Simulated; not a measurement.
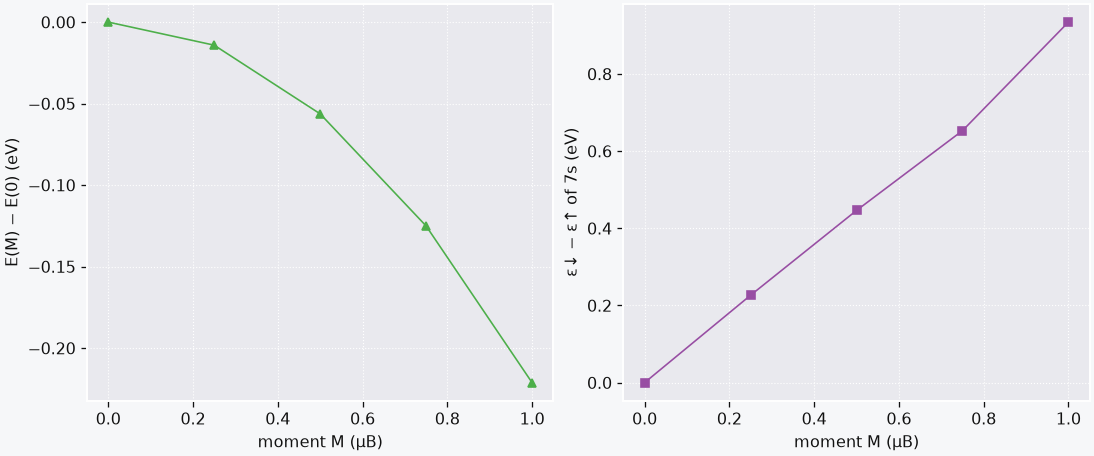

For Ac²⁺ in [Rn] 7s1, the spin moment of the 7s shell is fixed at a series of values. Computed with the in-house radial solver: scalar-relativistic Kohn-Sham, PBEsol, spin-polarised, spherical densities, point nucleus. The plot shows the energy and the exchange splitting.

Q: Describe both curves.

A: The energy falls with the moment, to −0.221 eV at M = 1 μB, the largest moment run; with one electron or hole in the shell the exact energy would hardly depend on M, so most of the fall is the functional's fractional-spin error. A fit E = −I M²/4 gives an exchange integral I of about 0.89 eV, and the exchange splitting grows nearly in proportion to M, to 0.934 eV (0.93 eV per μB).

Time and hardware: 5 timed runs behind this took 0.4 to 0.65 s of wall time each (median 0.44 s), on one thread (processor not recorded).
